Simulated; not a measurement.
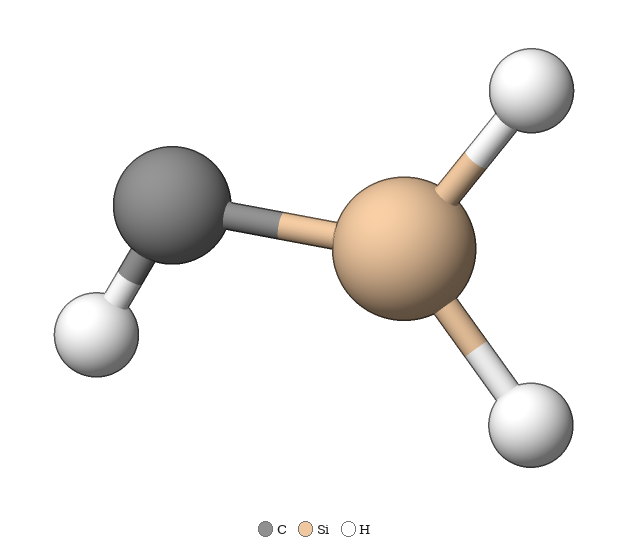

Ball-and-stick drawing of a structure.

The species has charge −1 and is a spin singlet. The geometry was computed by an optimisation with PBE0-D4/def2-TZVPD. No frequency run is at hand to confirm it as a minimum.

### Which formula does it have?

CH3Si(-), 5 atoms: 1 carbon, 3 hydrogen and 1 silicon.

### What is the point group of this geometry?

Cs.

The PBE0-D4/def2-TZVPD run behind this (5 atoms in its input) needed 8 s of wall time on 2 threads of Arm Neoverse V1. The host was shared with other jobs. The program was a development build.
